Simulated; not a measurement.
# Layer-resolved density of states of Na/Rh(111)

The density of states of Na/Rh(111), projected onto the atoms of each layer (PBE, 6 × 6 k-points in the plane). Symbols along the top name the layers, the dashed line is the Fermi level. The brightest or darkest 1 % of values share one colour.

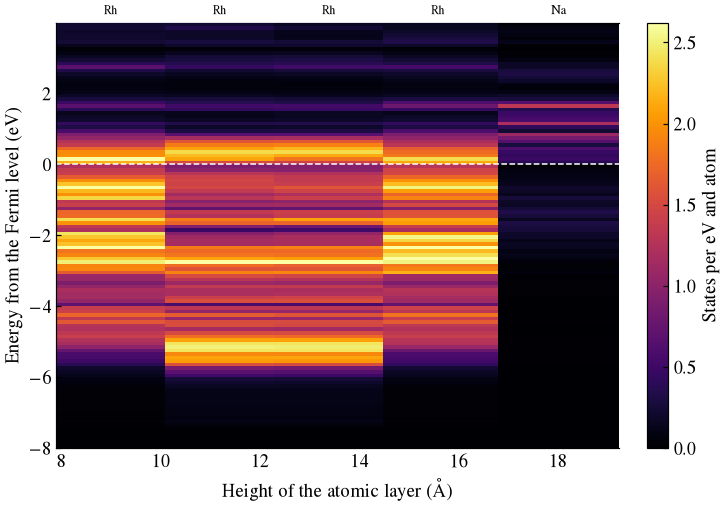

Within 1 eV of the Fermi level the Rh layers at 9.0 and 15.6 Å have the most states, 1.74 per eV and atom, and the Na layer at 18.0 Å (one atom a cell, where full layers have four) the fewest, 0.34. There is one Na atom to 25.0 Å² of surface. Na sits on the upper face alone, in fcc hollows; whether it would rather sit elsewhere isn't told here. The lower face is bare.

Unless a measurement is named, the values are calculated.

Cost of the run (relaxation of atoms and DOS, PBE, NaRh16, 17 atoms, k-mesh 6×6×1, cutoff 420 eV): 2.5 min of wall time on 4 threads of Arm Neoverse V1, shared host.
